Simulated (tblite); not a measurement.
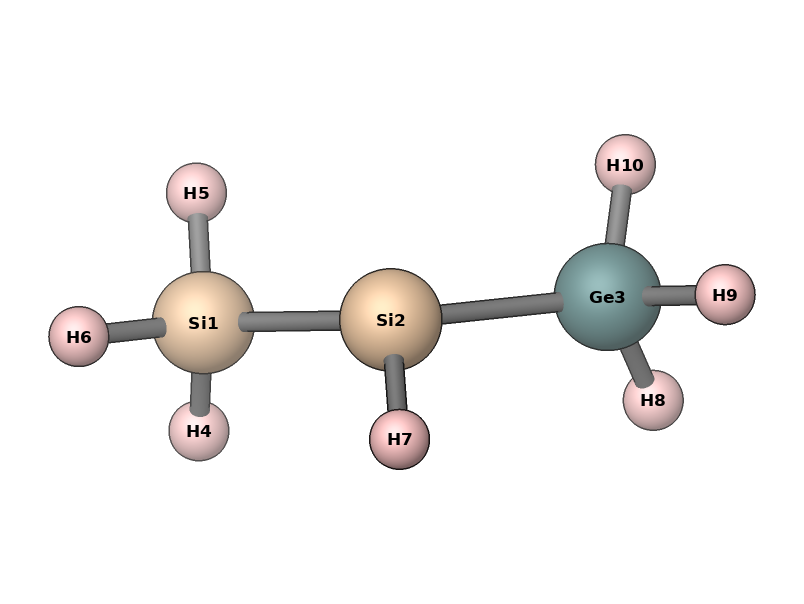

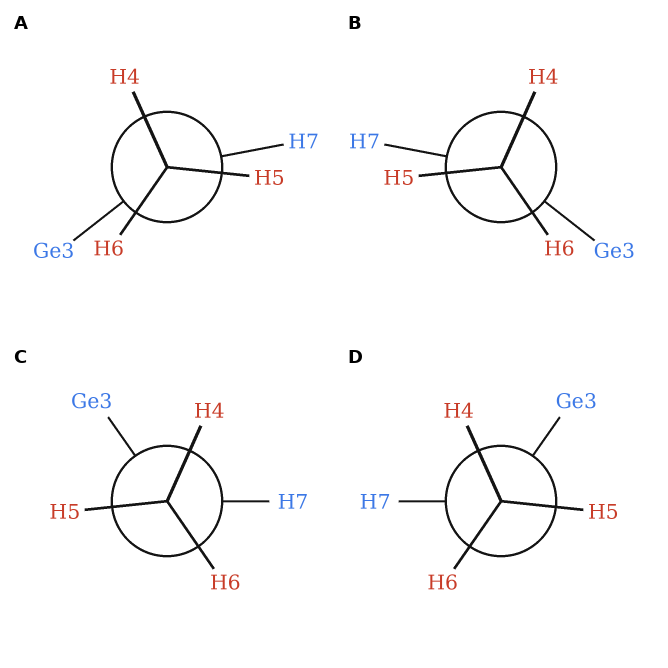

Distant atoms are faded towards the background colour. Bonds that would overlap in a projection are set slightly apart. State: neutral, doublet. The geometry was computed by an optimisation with GFN2-xTB. A GFN2-xTB frequency run at this geometry shows a minimum.

### Which Newman projection shows the view along Si1–Si2, with Si1 in front?

D. The torsion angle H4–Si1–Si2–Ge3 is 59°, synclinal (gauche).

Timing: the GFN2-xTB harmonic vibrations run behind this (10 atoms in its input) needed 0.25 s of wall time on one thread of Intel Xeon at 2.6 GHz, with a peak memory of 0.18 GiB. The host was shared with other jobs, which can slow a run.
